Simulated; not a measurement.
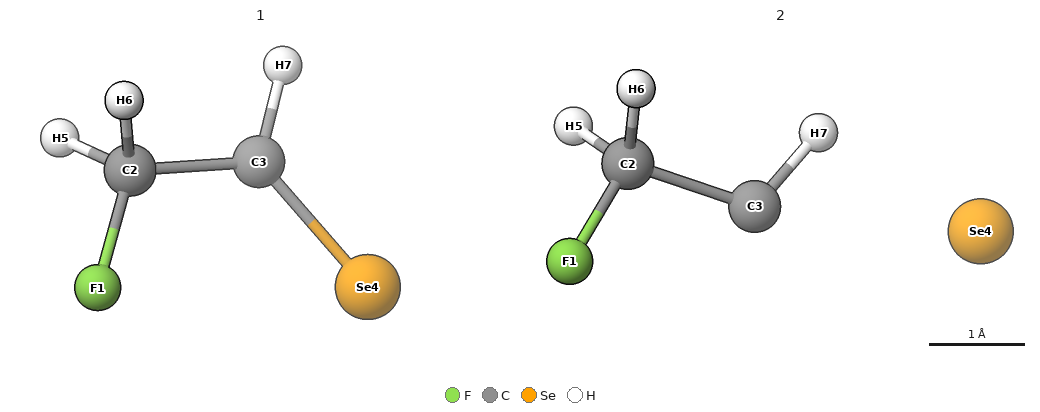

Two geometries of C$_{2}$H$_{3}$FSe (coarse preliminary run), drawn at one scale. One is the start of a relaxation, the other its converged end. A ball-and-stick model, seen from a free direction.

Method: RKS PBE-D4/def2-SVP. (force threshold 0.03 eV/Å; at most 200 steps)

Which of the two is the end point?

Answer. Structure 1 is the relaxed one. The start comes from a force field. Se4 moves most after the best rigid fit: 1.28 Å. By element the largest moves are Se 1.28 Å, H 0.74 Å, F 0.60 Å, C 0.58 Å. Some distances before and after: C2–Se4 4.064 → 2.906 Å, C3–Se4 2.592 → 1.766 Å, Se4–H7 2.070 → 2.521 Å, F1–C2 1.318 → 1.367 Å. New bonds form: C3–Se4 (2.59 → 1.77 Å). Among the angles between lasting bonds that change: F1–C2–C3 107.9° → 114.7°, C2–C3–H7 117.1° → 113.2°, H5–C2–H6 109.2° → 105.8°. After 10 geometry steps the energy has fallen by 120.9 kcal/mol. Largest force component: 2.9 eV/Å at the start, 0.022 eV/Å at the end. The run took of the order of 30 core-seconds on a shared host.

Hardware used: 2 threads of Arm Neoverse V1. The machine was shared with other jobs. The program was a development build.
